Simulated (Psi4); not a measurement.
**SeCl2 (SMILES Cl[Se]Cl): levels of theory compared**

Aim: a comparison of 6 runs (HF/STO-3G, HF/3-21G, HF/def2-SVP, B3LYP/6-31G*, M06-HF/6-311G**, revPBE/cc-pVTZ) of SeCl2. 

The results are computed with Psi4 1.11.

2 further runs of the same task are left out: 2 set aside as unsound or not needed.

## Step 1: The structure to begin with

SeCl2 has 3 atoms, charge 0, and is taken as a singlet. As SMILES, `Cl[Se]Cl`. Geometry: a GFN2-xTB relaxation, a rough one for these elements and not checked as a minimum.

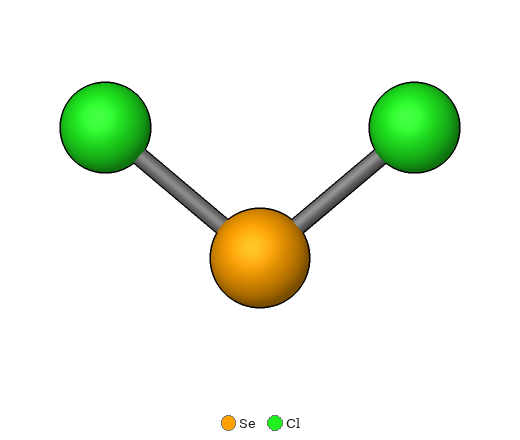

Viewed from a chosen angle; selenium orange, chlorine green.

## Step 2: A single-point energy at HF/STO-3G (run 1)

The input, run.py:

```python
import psi4

psi4.set_memory(1600000000)
psi4.set_num_threads(1)
psi4.core.set_output_file('psi4.out', False)

geom = psi4.geometry("""
0 1
Se
Cl 1 2.135163
Cl 1 2.135421 2 100.02265
symmetry c1
""")

psi4.set_options({
    'basis': 'STO-3G',
    'puream': True,
    'e_convergence': 1e-09,
    'd_convergence': 1e-08,
    'scf_type': 'pk',
})

e_tot = psi4.energy("hf")
print(f'total energy {e_tot:.8f} hartree = {e_tot * 27.211386:.5f} eV')
for k, v in sorted(psi4.core.scalar_variables().items()):
    print(f'{k:45s} {v:18.10f}')
```

Command:

```bash
$ python run.py
```

psi4.out:

```text
[...]
  Running in c1 symmetry.
[...]
  Nuclear repulsion =  333.224552029945357
[...]
  Multiplicity = 1
[...]
  Nalpha       = 34
  Nbeta        = 34
[...]
    Number of basis functions: 36
[...]
   @RHF iter   1: -3282.67932796669447   -2.39626e+00   7.26594e-03 ADIIS/DIIS
[...]
   @RHF iter   8: -3282.72014606664970   -4.04725e-11   6.65530e-09 DIIS
[...]
  @RHF Final Energy: -3282.72014606664970
   => Energetics <=
    Nuclear Repulsion Energy =            333.2245520299453574
    One-Electron Energy =               -5245.5163203340125619
    Two-Electron Energy =                1629.5716222374171593
    Total Energy =                      -3282.7201460666497042
[...]
 Multipole Moments:
 ------------------------------------------------------------------------------------
     Multipole            Electronic (a.u.)      Nuclear  (a.u.)        Total (a.u.)
 ------------------------------------------------------------------------------------
 L = 1.  Multiply by 2.5417464519 to convert [e a0] to [Debye]
 Dipole X            :          4.9531581           -4.4984457            0.4547124
 Dipole Y            :          4.1537295           -3.7725773            0.3811522
 Dipole Z            :         -0.0000000            0.0000000           -0.0000000
 Magnitude           :                                                    0.5933299
[...]
```

On the terminal:

```text
total energy -3282.72014607 hartree = -89327.36502 eV
CURRENT ENERGY                                  -3282.7201460666
CURRENT REFERENCE ENERGY                        -3282.7201460666
DD SOLVATION ENERGY                                 0.0000000000
HF KINETIC ENERGY                                3265.6103282229
HF POTENTIAL ENERGY                             -6548.3304742896
HF TOTAL ENERGY                                 -3282.7201460666
HF VIRIAL RATIO                                     2.0052393936
NUCLEAR REPULSION ENERGY                          333.2245520299
ONE-ELECTRON ENERGY                             -5245.5163203340
PCM POLARIZATION ENERGY                             0.0000000000
PE ENERGY                                           0.0000000000
SCF ITERATION ENERGY                            -3282.7201460666
SCF ITERATIONS                                      8.0000000000
SCF TOTAL ENERGY                                -3282.7201460666
TWO-ELECTRON ENERGY                              1629.5716222374
```

Run time: 1.1 s. Hardware: 1 thread of AMD EPYC 9R45 (Zen 5), shared host; peak memory 0.19 GiB.

## Step 3: The energy at HF/3-21G (run 2)

The input, job.py:

```python
import psi4

psi4.set_memory('1600 MB')
psi4.set_num_threads(1)
psi4.set_output_file('output.dat', False)

geom = psi4.geometry("""
0 1
Se     0.005070    -0.006990    -0.914770
Cl     1.633290    -0.018680     0.466420
Cl    -1.638360     0.025670     0.448350
units angstrom
symmetry c1
""")

psi4.set_options({
    'basis': '3-21G',
    'puream': True,
    'e_convergence': 1e-09,
    'd_convergence': 1e-08,
    'scf_type': 'pk',
})

e_tot, wfn = psi4.energy("hf", return_wfn=True)
psi4.oeprop(wfn, "LOWDIN_CHARGES", "MAYER_INDICES", "MULLIKEN_CHARGES")
print('E =', round(e_tot, 9))
```

Command:

```bash
$ python job.py
```

output.dat:

```text
[...]
  Running in c1 symmetry.
[...]
  Nuclear repulsion =  333.224478645582735
[...]
  Multiplicity = 1
[...]
  Nalpha       = 34
  Nbeta        = 34
[...]
    Number of basis functions: 48
[...]
   @RHF iter   1: -3302.94327447767455   -2.68512e+00   9.77650e-03 DIIS/ADIIS
[...]
   @RHF iter  10: -3303.03404989293176   -5.45697e-12   7.15378e-09 DIIS
[...]
  @RHF Final Energy: -3303.03404989293176
   => Energetics <=
    Nuclear Repulsion Energy =            333.2244786455827352
    One-Electron Energy =               -5258.6179789248844827
    Two-Electron Energy =                1622.3594503863694172
    Total Energy =                      -3303.0340498929317619
[...]
 Multipole Moments:
 ------------------------------------------------------------------------------------
     Multipole            Electronic (a.u.)      Nuclear  (a.u.)        Total (a.u.)
 ------------------------------------------------------------------------------------
 L = 1.  Multiply by 2.5417464519 to convert [e a0] to [Debye]
 Dipole X            :         -0.0381468            0.0331446           -0.0050021
 Dipole Y            :         -6.7150812            5.8708829           -0.8441983
 Dipole Z            :         -0.0000000           -0.0000000           -0.0000000
 Magnitude           :                                                    0.8442131
[...]
```

On the terminal:

```text
E = -3303.034049893
```

Run time: 1.2 s. Hardware: 1 thread of AMD EPYC 9R45 (Zen 5), shared host; peak memory 0.2 GiB.

## Step 4: A single-point energy at HF/def2-SVP (run 3)

The input, cl2se_ase.py:

```python
import numpy as np
from ase.calculators.psi4 import Psi4
from ase import Atoms

mol = Atoms(['Se', 'Cl', 'Cl'], positions=[
    [0.005070, -0.006990, -0.914770],
    [1.633290, -0.018680, 0.466420],
    [-1.638360, 0.025670, 0.448350],
])
calc = Psi4(atoms=mol, method='hf', basis='def2-SVP', memory='1600MB', num_threads=1, charge=0, multiplicity=1, label='psi4-calc')
calc.psi4.set_options({'puream': True, 'e_convergence': 1e-09, 'd_convergence': 1e-08, 'scf_type': 'pk'})
mol.calc = calc

print(f'energy: {mol.get_potential_energy():.6f} eV')
```

Command:

```bash
$ python cl2se_ase.py
```

psi4-calc.dat:

```text
[...]
  Running in c1 symmetry.
[...]
  Nuclear repulsion =  333.224478645582792
[...]
  Multiplicity = 1
[...]
  Nalpha       = 34
  Nbeta        = 34
[...]
    Number of basis functions: 68
[...]
   @RHF iter   1: -3317.87209286893631   -2.74495e+00   2.15970e-02 ADIIS/DIIS
[...]
   @RHF iter  11: -3318.23975208849834   -6.36646e-12   8.14067e-09 DIIS
[...]
  @RHF Final Energy: -3318.23975208849834
   => Energetics <=
    Nuclear Repulsion Energy =            333.2244786455827921
    One-Electron Energy =               -5276.7250167820866409
    Two-Electron Energy =                1625.2607860480050022
    Total Energy =                      -3318.2397520884987898
[...]
 Multipole Moments:
 ------------------------------------------------------------------------------------
     Multipole            Electronic (a.u.)      Nuclear  (a.u.)        Total (a.u.)
 ------------------------------------------------------------------------------------
 L = 1.  Multiply by 2.5417464519 to convert [e a0] to [Debye]
 Dipole X            :          0.0358192           -0.0325377            0.0032815
 Dipole Y            :         -0.0489312            0.0448597           -0.0040715
 Dipole Z            :         -6.4029547            5.8707149           -0.5322398
 Magnitude           :                                                    0.5322655
[...]
```

On the terminal:

```text
energy: -90293.902815 eV
```

It took 1.3 s on 1 thread of AMD EPYC 9R45 (Zen 5), shared host; peak memory 0.28 GiB.

Runs 4 to 5 aren't shown in full; the table further down has their settings and results.

## Step 5: The polarisability at revPBE/cc-pVTZ (DKH2, density fitting) (run 6)

The input, job.inp:

```
memory 1600 MB

molecule geom {
  Se     0.005070    -0.006990    -0.914770
  Cl     1.633290    -0.018680     0.466420
  Cl    -1.638360     0.025670     0.448350
}

set {
  basis cc-pVTZ
  relativistic dkh
  dkh_order 2
}

properties('revpbe', properties=['dipole_polarizabilities'])
print_variables()
```

Command:

```bash
$ psi4 job.inp job.out -n 1
```

job.out:

```text
[...]
  Running in cs symmetry.
[...]
  Nuclear repulsion =  333.224478645582735
[...]
  Multiplicity = 1
[...]
  Nalpha       = 34
  Nbeta        = 34
[...]
    Number of basis functions: 111
[...]
   @DF-RKS iter   1: -3344.18175779463218   -1.77991e+00   2.08757e-02 ADIIS/DIIS
[...]
   @DF-RKS iter   9: -3344.83132217820867   -1.84054e-08   7.20736e-07 DIIS
[...]
  @DF-RKS Final Energy: -3344.83132217820867
   => Energetics <=
    Nuclear Repulsion Energy =            333.2244786455827352
    One-Electron Energy =               -5303.5088282481428905
    Two-Electron Energy =                1768.9250165710632245
    DFT Exchange-Correlation Energy =    -143.4719891467121897
    Empirical Dispersion Energy =           0.0000000000000000
    VV10 Nonlocal Energy =                  0.0000000000000000
    Total Energy =                      -3344.8313221782086657
[...]
 Multipole Moments:
 ------------------------------------------------------------------------------------
     Multipole            Electronic (a.u.)      Nuclear  (a.u.)        Total (a.u.)
 ------------------------------------------------------------------------------------
 L = 1.  Multiply by 2.5417464519 to convert [e a0] to [Debye]
 Dipole X            :         -0.0358316            0.0331446           -0.0026869
 Dipole Y            :         -6.2538139            5.8708829           -0.3829310
 Dipole Z            :          0.0000000            0.0000000            0.0000000
 Magnitude           :                                                    0.3829404
[...]
```

Wall time 11 s (1 thread of AMD EPYC 9R45 (Zen 5), shared host); peak memory 0.81 GiB.

## Step 6: Overview of the runs

| run | level | task | integration grid | energy (Eh) | dipole moment (D) | HOMO energy (eV) | LUMO energy (eV) | wall time |
| --- | --- | --- | --- | --- | --- | --- | --- | --- |
| 1 | HF/STO-3G | energy | – | -3282.720146 | 1.51 | -8.52 | 4.50 | 1.1 s |
| 2 | HF/3-21G | energy | – | -3303.034050 | 2.15 | -10.37 | 0.56 | 1.2 s |
| 3 | HF/def2-SVP | energy | – | -3318.239752 | 1.35 | -9.75 | 1.62 | 1.3 s |
| 4 | B3LYP/6-31G* (spherical functions) | gradient | 99 radial × 590 angular | -3321.671680 | 1.18 | -6.72 | -2.72 | 6.6 s |
| 5 | M06-HF/6-311G** (C-PCM n-heptane) | properties | 75 radial × 302 angular | -3322.146068 | 1.06 | -10.08 | -0.32 | 7.8 s |
| 6 | revPBE/cc-pVTZ (DKH2, density fitting) | polarizability | 75 radial × 302 angular | -3344.831322 | 0.97 | -5.66 | -3.29 | 11 s |

## Step 7: What came out

```
                         quantity           value
              run 6: total energy  -3344.83132 Eh
             run 6: dipole moment          0.97 D
               run 6: HOMO energy        -5.66 eV
               run 6: LUMO energy        -3.29 eV
             run 6: HOMO–LUMO gap         2.36 eV
run 6: mean static polarisability      48.0 bohr³
```

**Reading.** The dipole moment (its size) runs from 0.97 D (revPBE/cc-pVTZ) to 2.15 D (HF/3-21G). The two ends differ in method and basis and Hamiltonian. The HOMO–LUMO gap runs from 2.36 eV (revPBE/cc-pVTZ) to 13.03 eV (HF/STO-3G). Totals of different functionals can't be ranked against each other. Some runs of one species differ in core potentials or relativity; totals across that change don't compare. In run 1 the basis is minimal, so the values are rough. All runs together took 29 s, the longest 11 s.
